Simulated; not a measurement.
**C$_{4}$H$_{9}$F$_{3}$NNb: molecular dynamics**

The run: molecular dynamics of C$_{4}$H$_{9}$F$_{3}$NNb. Method and program: RKS r2SCAN, rpa/def2-SVP.

The geometry comes from this level: PBE0-D4/def2-TZVP.

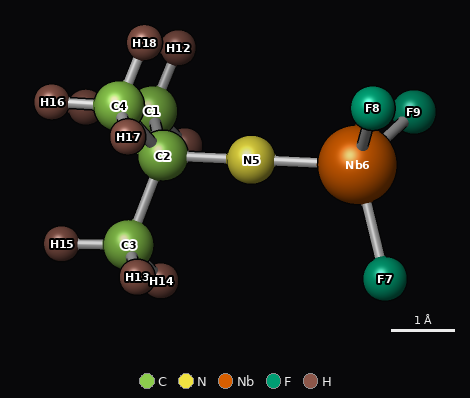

Figure 1. The structure as given in the input (ball-and-stick view, seen at a tilt; atoms are numbered from 1 in the order of the input). Sticks mark near contacts.

## The input
```yaml
crystal:
  periodic: [false, false, false]
  atoms:
    - {symbol: C, position_ang: [-0.448622, -0.907050, -1.419059]}
    - {symbol: C, position_ang: [-0.053540, -0.486949, -0.005235]}
    - {symbol: C, position_ang: [1.278719, -1.121460, 0.387079]}
    - {symbol: C, position_ang: [-1.143479, -0.875895, 0.990858]}
    - {symbol: N, position_ang: [0.097773, 0.943546, 0.019846]}
    - {symbol: Nb, position_ang: [0.279291, 2.663228, 0.048556]}
    - {symbol: F, position_ang: [2.055538, 3.013162, 0.530620]}
    - {symbol: F, position_ang: [-0.933703, 3.315523, 1.318610]}
    - {symbol: F, position_ang: [-0.113277, 3.278708, -1.676814]}
    - {symbol: H, position_ang: [-0.571519, -1.991580, -1.468658]}
    - {symbol: H, position_ang: [0.319521, -0.612104, -2.136406]}
    - {symbol: H, position_ang: [-1.390194, -0.437813, -1.710372]}
    - {symbol: H, position_ang: [1.573900, -0.806447, 1.389702]}
    - {symbol: H, position_ang: [2.064563, -0.827935, -0.311418]}
    - {symbol: H, position_ang: [1.194189, -2.210730, 0.376492]}
    - {symbol: H, position_ang: [-1.280850, -1.959818, 0.993842]}
    - {symbol: H, position_ang: [-0.873442, -0.557905, 1.999606]}
    - {symbol: H, position_ang: [-2.092565, -0.406982, 0.724452]}
basis:
  gaussian: {orbitals: def2-SVP}
hamiltonian: {xc: {name: r2SCAN}}
correlation: {method: rpa}
md: {timestep: 1 fs, n_steps: 20, ensemble: nvt_langevin, temperature: 300, initial_velocities: maxwell_boltzmann, friction: 0.01, seed: 284}
```

Command:
```bash
dft run in.yaml --threads 4 --pin off --events-out ev --progress --plain --max-ram 41984MiB --backend cuda --devices 0, --max-vram 37GiB
```

## Log
```
Error: forces are implemented only for Hartree–Fock and Kohn–Sham states of molecules, for MP2, coupled cluster and FCI on these and for active spaces without a correction or with SC-NEVPT2: ask for no forces
```

## Outcome

- outcome: refused by the program
- hardware: 4 CPU threads, shared host

## What went wrong

The program refused the input: “forces are implemented only for Hartree–Fock and Kohn–Sham states of molecules, for MP2, coupled cluster and FCI on these and for active spaces without a correction or with SC-NEVPT2: ask for no forces”

Time and hardware: the run behind this (18 atoms in its input) lasted 0.05 s of wall time on one NVIDIA H100 GPU, with 4 threads of AMD EPYC 7R13. The machine and GPU were shared, so the time is rough. The program was a development build.
